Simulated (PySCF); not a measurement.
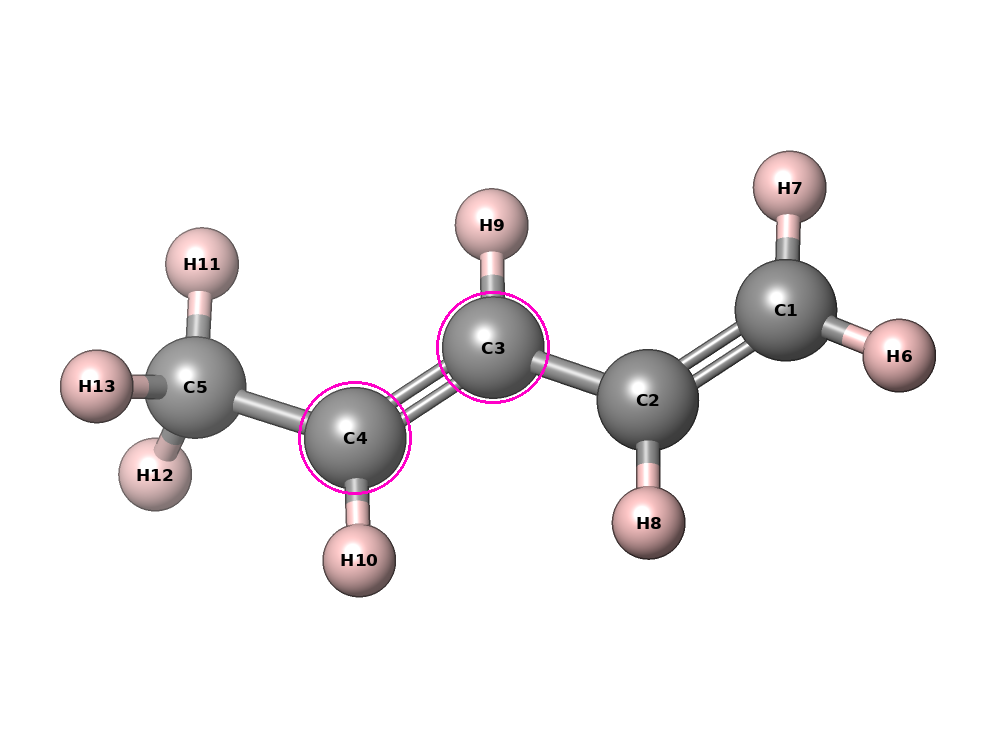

Atoms fade into the background with distance from the viewer. Circles mark the stereogenic atoms. The computed structure is the end point of a PBE0-D3(BJ)/def2-SVP optimisation. No frequency run is at hand to confirm it as a minimum.

Q: Assign CIP descriptors.

A: C3=C4: E.

The PBE0-D3(BJ)/def2-SVP geometry optimisation behind this (13 atoms in its input) took 22 s of wall time on one thread (processor not recorded).
